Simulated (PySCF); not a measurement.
NMR shielding calculation, with input and output: C7H4FN

C7H4FN, computed with GIAO WP04/pcSseg-1 NMR shielding, non-relativistic, IEF-PCM chloroform (PySCF 2.14.0).

The geometry comes from this level: PBE0-D3(BJ)/def2-SVP. It belongs to a series of runs on one base structure; here: solvent chloroform. Figures and captions count atoms from 1; the log counts them from 0 in places.

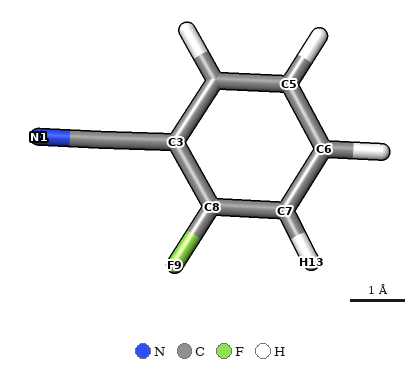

Fig. 1: The structure (stick view, seen at a tilt; atoms are numbered from 1 in the order of the input).

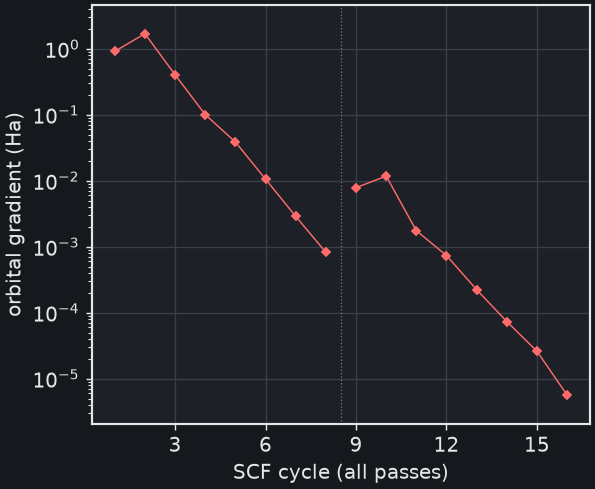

Fig. 2: Convergence of the self-consistent field: orbital gradient against the SCF cycle. The dotted line marks the change from a coarse to the final integration grid. The first 8 cycles use a coarse grid, the final grid takes over at cycle 9, and the field converges after 16 cycles in all.

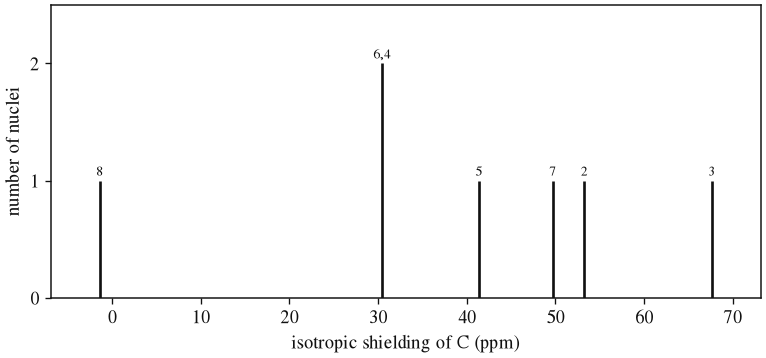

Fig. 3: Isotropic shieldings of the carbon nuclei in this fixed geometry, labelled by atom number; shielding grows to the right, so chemical shift grows to the left. The least shielded is C8 (−1.4 ppm), the most shielded C3 (67.7 ppm).

The input and output of the run follow.

Input file
```
{"job": {"kind": "nmr", "xc": "WP04", "basis": "pcSseg-1", "solvent": "chloroform", "pop": false}, "charge": 0, "multiplicity": 1}
N      3.541442     0.659706    -0.084148
C      2.395652     0.500955    -0.012178
C      0.980043     0.329968     0.076417
C      0.116416     1.434988     0.142446
C     -1.257797     1.248329     0.227083
C     -1.783983    -0.044571     0.245981
C     -0.943561    -1.153344     0.181600
C      0.427499    -0.957779     0.097711
F      1.234973    -2.004907     0.037437
H      0.545310     2.438130     0.126141
H     -1.921648     2.112986     0.278036
H     -2.863705    -0.194420     0.312078
H     -1.330635    -2.173306     0.195326
```

The first line tells a small driver script what to run in PySCF; the rest is the geometry in Å.

Launched with:
```bash
OMP_NUM_THREADS=1 python <driver script> task.json out
```

The program's output
```
coarse grid: 12232 points
cycle   1  E = -432.7758916486  dE =  1.441e+00  |g| = 9.120e-01  |ddm| = 3.926e+00
cycle   2  E = -432.3454497485  dE =  4.304e-01  |g| = 1.691e+00  |ddm| = 2.226e+00
cycle   3  E = -432.8931069032  dE = -5.477e-01  |g| = 4.038e-01  |ddm| = 1.649e+00
cycle   4  E = -432.9295338966  dE = -3.643e-02  |g| = 1.004e-01  |ddm| = 3.402e-01
cycle   5  E = -432.9311214735  dE = -1.588e-03  |g| = 3.863e-02  |ddm| = 9.826e-02
cycle   6  E = -432.9314444612  dE = -3.230e-04  |g| = 1.056e-02  |ddm| = 3.927e-02
cycle   7  E = -432.9314709926  dE = -2.653e-05  |g| = 2.882e-03  |ddm| = 1.079e-02
cycle   8  E = -432.9314729970  dE = -2.004e-06  |g| = 8.225e-04  |ddm| = 3.125e-03
final grid: 122544 points
cycle   9  E = -433.0181968516  dE = -4.962e-05  |g| = 7.858e-03  |ddm| = 5.557e-02
cycle  10  E = -433.0181825792  dE =  1.427e-05  |g| = 1.175e-02  |ddm| = 1.803e-02
cycle  11  E = -433.0182107341  dE = -2.815e-05  |g| = 1.749e-03  |ddm| = 1.149e-02
cycle  12  E = -433.0182112281  dE = -4.940e-07  |g| = 7.342e-04  |ddm| = 1.811e-03
cycle  13  E = -433.0182113324  dE = -1.043e-07  |g| = 2.231e-04  |ddm| = 5.999e-04
cycle  14  E = -433.0182113422  dE = -9.769e-09  |g| = 7.345e-05  |ddm| = 2.268e-04
cycle  15  E = -433.0182113434  dE = -1.238e-09  |g| = 2.605e-05  |ddm| = 7.847e-05
cycle  16  E = -433.0182113436  dE = -1.658e-10  |g| = 5.642e-06  |ddm| = 2.501e-05
converged SCF energy = -433.0182113436

GIAO shielding tensors (ppm)
atom      isotropic    diamagn.    paramagn.     s11        s22        s33       span
  0 N      -52.164     341.131    -393.295   -214.775   -171.977    230.260    445.035
  1 C       53.229     258.974    -205.745    -67.677    -60.230    287.595    355.271
  2 C       67.710     261.269    -193.559     -8.610     65.747    145.991    154.601
  3 C       30.551     249.457    -218.906    -74.168      8.959    156.863    231.032
  4 C       41.399     253.921    -212.523    -65.699     23.153    166.742    232.441
  5 C       30.355     254.093    -223.738    -78.148      7.808    161.405    239.553
  6 C       49.714     257.408    -207.694    -36.262     29.281    156.123    192.386
  7 C       -1.393     248.435    -249.828    -89.659      8.656     76.823    166.482
  8 F      285.577     477.483    -191.907    204.706    279.694    372.330    167.624
  9 H       23.911      29.837      -5.927     20.481     23.387     27.864      7.382
 10 H       24.214      29.272      -5.058     21.003     24.763     26.877      5.874
 11 H       23.904      29.255      -5.351     20.808     24.205     26.701      5.893
 12 H       24.283      29.673      -5.390     20.742     24.509     27.599      6.857
```

Key numbers

| quantity | value |
| --- | --- |
| outcome | converged |
| total energy | −433.018211 hartree |
| HOMO | −8.92 eV |
| LUMO | −3.84 eV |
| dipole moment | 6.79 D |
| isotropic shielding, N | −52.2 ppm |
| isotropic shielding, C | −1.4 to 67.7 ppm |
| isotropic shielding, F | 285.6 ppm |
| isotropic shielding, H | 23.9 to 24.3 ppm |
| hardware | 1 CPU thread, shared host |
| wall time | 57 s |
| peak memory | 0.93 GiB |
